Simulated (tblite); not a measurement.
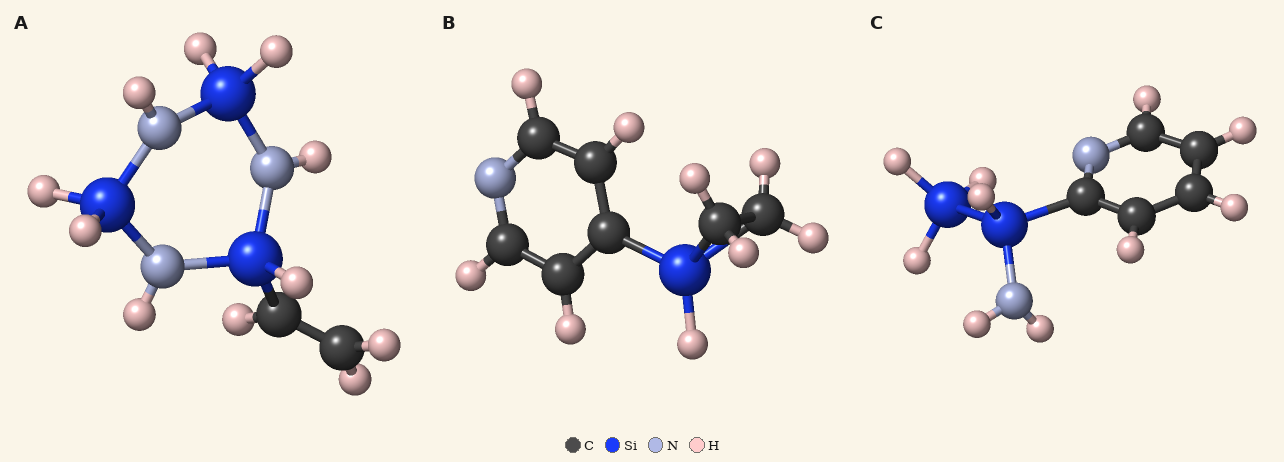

Source: calculation with tblite.

```xyz
19
charge 0, multiplicity 1
N    -1.4805   -2.1249   -0.4270
Si   -1.3881   -0.7454    0.6255
Si   -2.8203    1.0303    0.2498
C     0.3922   -0.1306    0.4094
C     1.4843   -0.9572    0.1665
C     2.7414   -0.3984    0.0149
C     2.8723    0.9778    0.1178
C     1.7307    1.7225    0.3725
N     0.5313    1.1896    0.5107
H    -1.1911   -2.0210   -1.3873
H    -2.3152   -2.6882   -0.3952
H    -1.5011   -1.3792    1.9521
H    -3.6014    1.3722    1.4443
H    -3.8320    0.6886   -0.7666
H    -2.1778    2.2551   -0.2220
H     1.3324   -2.0232    0.0966
H     3.6053   -1.0201   -0.1795
H     3.8310    1.4605    0.0037
H     1.7770    2.8009    0.4669
```

Which panel shows the molecule in this file?

Answer. C. The file holds C5H10N2Si2, `N[Si@H]([SiH3])c1ccccn1`.

Cost: 3 timed runs behind this (inputs of 18 to 19 atoms) needed 0.73 to 0.81 s of wall time each, on one thread of Arm Neoverse V1 or Arm Neoverse V2. The hosts were shared with other jobs.
